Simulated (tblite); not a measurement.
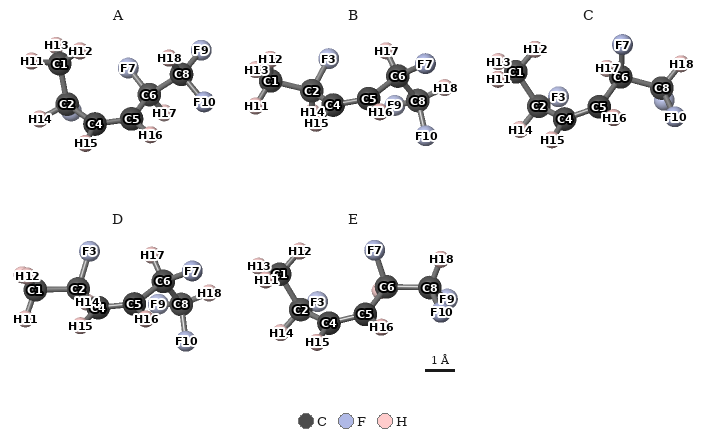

5 geometries from one relaxation of C$_{6}$H$_{8}$F$_{4}$, in shuffled order. Style: ball-and-stick. Shown from a free direction.

The calculation used tblite, GFN2-xTB geometry optimisation, gas phase. 

> Order the frames from highest to lowest energy.

A, E, C, B, D. They are steps 0, 91, 116, 226, 276, at +21.2 kcal/mol, +2.16 kcal/mol, +1.35 kcal/mol, +0.52 kcal/mol relative to the last. The atom that moves furthest after the best rigid fit is F7 (3.32 Å). Largest moves by element: F 3.32 Å, H 2.71 Å, C 1.30 Å. Near-neighbour distances that change, for instance: C5–C6 1.447 → 1.500 Å, C1–H13 1.135 → 1.087 Å, C8–F10 1.391 → 1.351 Å, C1–H11 1.121 → 1.086 Å. Among the angles between lasting bonds that change: C5–C6–F7 119.1° → 109.9°, F9–C8–F10 113.1° → 106.1°, C4–C2–H14 103.8° → 110.4°. Groups turn about C5–C6 by about 140°, C6–C8 by about 100°, C2–C4 by about 95°. The energy falls by 21.2 kcal/mol in 276 geometry steps.

The GFN2-xTB geometry optimisation behind this (18 atoms in its input) took 3.3 s (wall time) on one thread of Arm Neoverse N1, with a peak memory of 0.18 GiB. The host was shared with other jobs.
